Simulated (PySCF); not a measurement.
**C$_{5}$H$_{10}$OSi: density, localisation and related maps**

Input

```
{"job": {"kind": "nmr", "xc": "PBE0", "basis": "pcSseg-1"}, "charge": 0, "multiplicity": 1}
C     -2.526543    -1.188347     0.081977
C     -1.530991    -0.410158     0.425238
C     -0.095930    -0.276875     0.737734
C      0.938963    -0.652299    -0.301692
Si     2.460899     0.498352    -0.248840
C     -0.983953     0.947603     0.548088
O     -0.855186     1.808855    -0.542675
H     -2.428621    -2.262933     0.073486
H     -3.491849    -0.788464    -0.186581
H      0.220346    -0.474514     1.756198
H      0.485794    -0.630959    -1.295972
H      1.243926    -1.687519    -0.132274
H      2.055027     1.882895    -0.471939
H      3.385095     0.061598    -1.299058
H      3.096618     0.364318     1.063660
H     -1.226550     1.536631     1.425179
H     -0.754042     1.283844    -1.343517
```

Command:

```sh
OMP_NUM_THREADS=1 python probes_run.py task.json out
```

Geometry: GFN2-xTB.

Level of theory: PBE0/pcSseg-1, SCF density, gas phase, non-relativistic in PySCF.

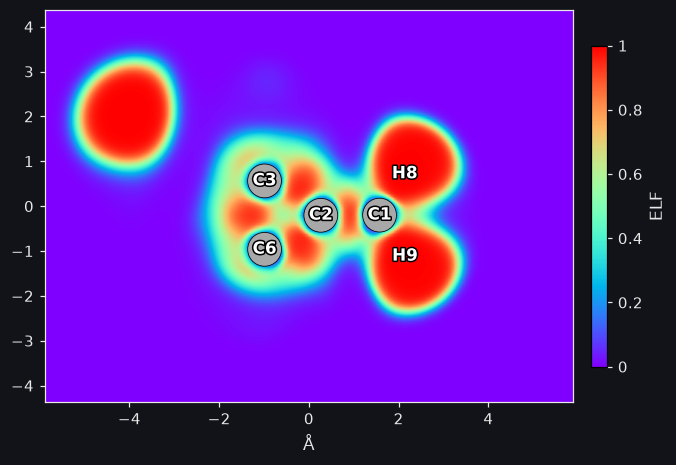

Figure 1. ELF on the plane of atoms C2, C1 and H9. Grey discs cover the atomic cores.

**Interpret the plot.**

Atoms in the plane: C and H. C–C (1.31 Å): the ELF peaks at about 0.90 between the atoms; a multiple bond. C–C (1.47 Å): the ELF peaks at about 0.90 between the atoms: a covalent bond. C–C (1.52 Å): the ELF peaks at about 0.85 between the atoms; localised, covalent bonding. C–H (1.08 Å): the ELF climbs to about 1 towards the hydrogen, as it does in any bond to H: a covalent bond by its length.

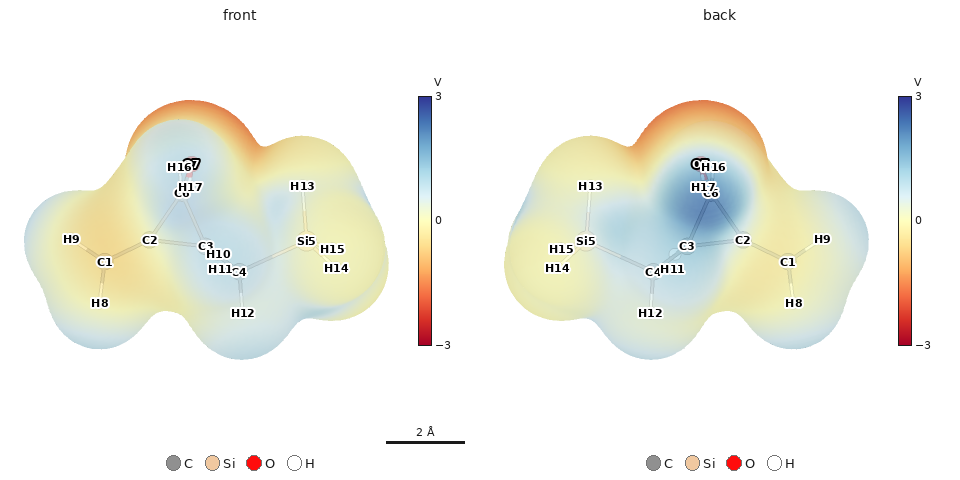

Figure 2. The molecular electrostatic potential painted on the density surface at 0.002 e/bohr³, seen from the front and from behind; red is negative and blue positive.

**Describe the electrostatic potential map.**

The most negative region (about −1.6 V, or −37 kcal/mol for a unit charge) lies over O7, the most positive (about +2.3 V, or +53 kcal/mol for a unit charge) over H17. O7 is a likely acceptor of a hydrogen bond.

**How polar is the molecule by this calculation?**

Its dipole moment is 1.64 D.

Run time: the PBE0/pcSseg-1 NMR shielding run behind this (17 atoms in its input) took 50 s of wall time on one thread of Arm Neoverse N1, with a peak memory of 0.8 GiB. The host was shared with other jobs, which can slow a run.
